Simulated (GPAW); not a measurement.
B on a P site (antisite) in BP (monolayer), B K edge of atom 5, with 1 B at 1.73 Å and 2 P at 1.88 Å (distorted trigonal planar; 1.7 Å from the defect atom). Method: GPAW, PBE, excited-electron core hole (neutral cell), 14-atom cell with 8.5 Å between holes, 3×3×1 k points, dipole transitions, Gaussian full width 0.9 eV up to 4 eV, rising linearly to 3.5 eV at 25 eV.

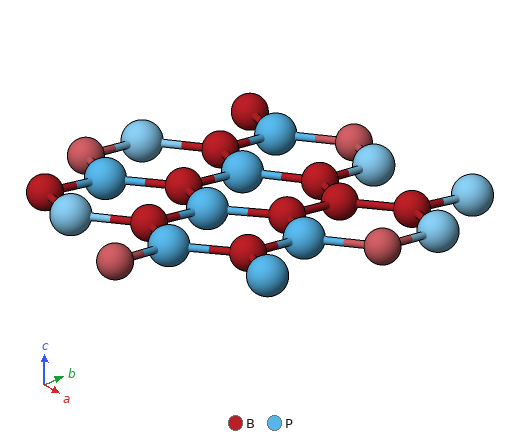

The structure (boron red, phosphorus blue). Some periodic images of atoms are drawn too.

```
B P
1.0
    -8.02500    2.77994    0.00000
     1.60500   -8.33982    0.00000
     0.00000    0.00000   10.40000
B P
8 6
Direct
  0.98358 0.98705 0.50000
  0.42857 0.14286 0.50000
  0.85627 0.28720 0.50000
  0.28422 0.42621 0.50000
  0.71776 0.58785 0.50000
  0.14522 0.71516 0.50000
  0.58437 0.85367 0.50000
  0.76190 0.80952 0.50000
  0.18592 0.95343 0.50000
  0.61800 0.08963 0.50000
  0.04553 0.23275 0.50000
  0.48180 0.38551 0.50000
  0.90151 0.52590 0.50000
  0.33868 0.66992 0.50000
```

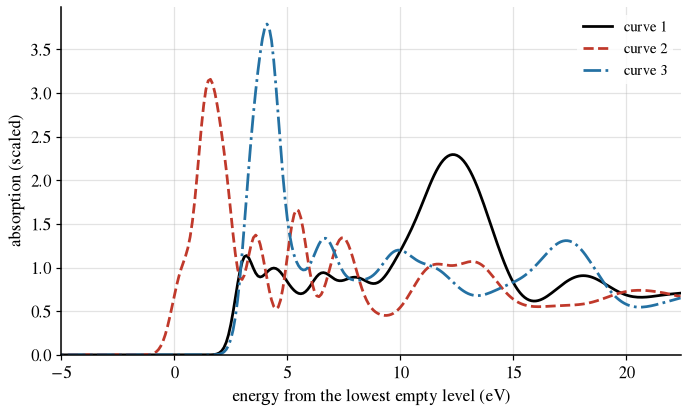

Energy from the lowest empty level; a common scale on which the isotropic spectrum has a mean of 1 over the first 20 eV.

The curves are for the electric vector along different Cartesian axes of the cell as given, for this one atom. Which is which?

Curve 1: along y, main maxima 3.2 eV (1.14), 4.4 eV (0.99) and 12.3 eV (2.30). Curve 2: along z, main maxima 1.6 eV (3.16), 3.6 eV (1.37) and 5.4 eV (1.67). Curve 3: along x, main maxima 4.1 eV (3.79), 6.7 eV (1.34) and 17.3 eV (1.31). A K edge sees empty p states; at this planar three-fold site the curve for the electric vector normal to the plane peaks at 1.6 eV, where it is mainly π* that absorbs: that direction carries over 70 % of the weight there. Each direction probes the empty orbitals that point along it. The cell shows no gap over 0.35 eV; the host's own band filling, the defect's levels or the functional may be the cause. Some eV above the zero the states pass the vacuum level, and features normal to the sheet may then be states of the box.

What the underlying runs cost (GPAW, PBE, B4P3, 14 atoms, cutoff 400 eV), all on 4 MPI ranks of Arm Neoverse V1, shared host:

| run | k-mesh | spectrum's k-mesh | empty bands | core hole | wall time |
| --- | --- | --- | --- | --- | --- |
| SCF | 3×3×1 | – | – | – | 28 s |
| core-level spectrum | 2×2×1 | 3×3×1 | 182 | XCH | 2 min |

[Banner, clock and machine lines of the logs are left out without a mark of their own.]

[Logs are printed without paths, hosts, clocks, repeated set-up lines and the standing remarks that a program may print on its own settings, such as how far it seeks lower states.]

[Hosts, paths, dates, database ids (printed as entryN), source tags and the programs' standing remarks are cut or masked in the printed files.]

[Lists of maxima count a maximum above −3 eV only where it reaches 4 % of the highest in the window and stands out from its surroundings by 2 % of it (1.5 % where it reaches 55 %); shoulders and weaker maxima are passed over, and of the rest the first, up to two pre-edge ones and the few strongest are named.]
